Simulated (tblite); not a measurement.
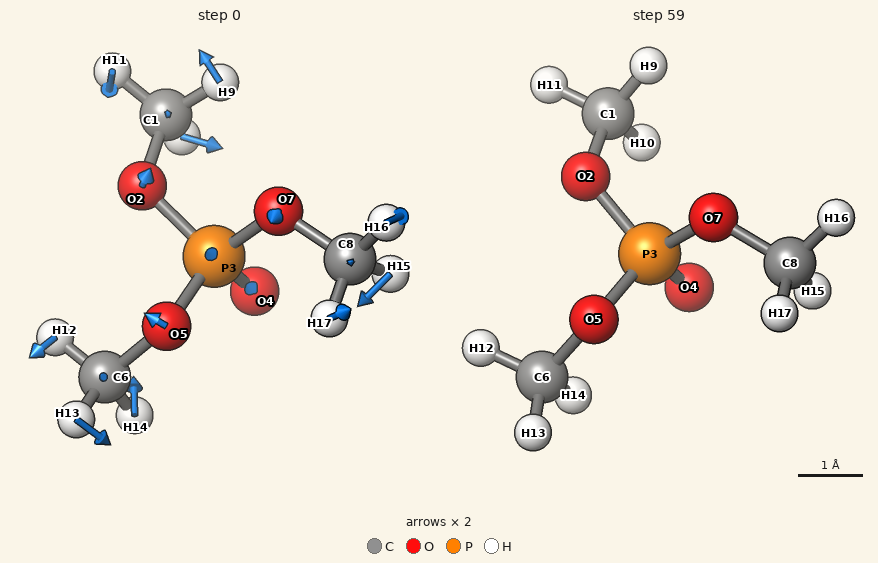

The structure of C3H9O4P before (left) and after (right) a relaxation, at one scale. The blue arrows give the displacements, 2 times their true length.

Style: ball-and-stick. Shown from a free direction.

Method: GFN2-xTB geometry optimisation, gas phase (tblite). 

Question: Describe what moved and what it gained.

Answer: The largest moves after the best rigid fit, 0.38 Å, are those of H11 and H15. By element the largest moves are H 0.38 Å, O 0.22 Å, P 0.14 Å, C 0.06 Å. Near-neighbour distances that change, for instance: P3–O5 1.618 → 1.594 Å, P3–O4 1.485 → 1.466 Å, C1–O2 1.428 → 1.419 Å, O5–C6 1.410 → 1.418 Å. Groups turn about O5–C6 by about 30°, O7–C8 by about 30°, C1–O2 by about 25°. After 59 geometry steps the energy has fallen by 2.79 kcal/mol.
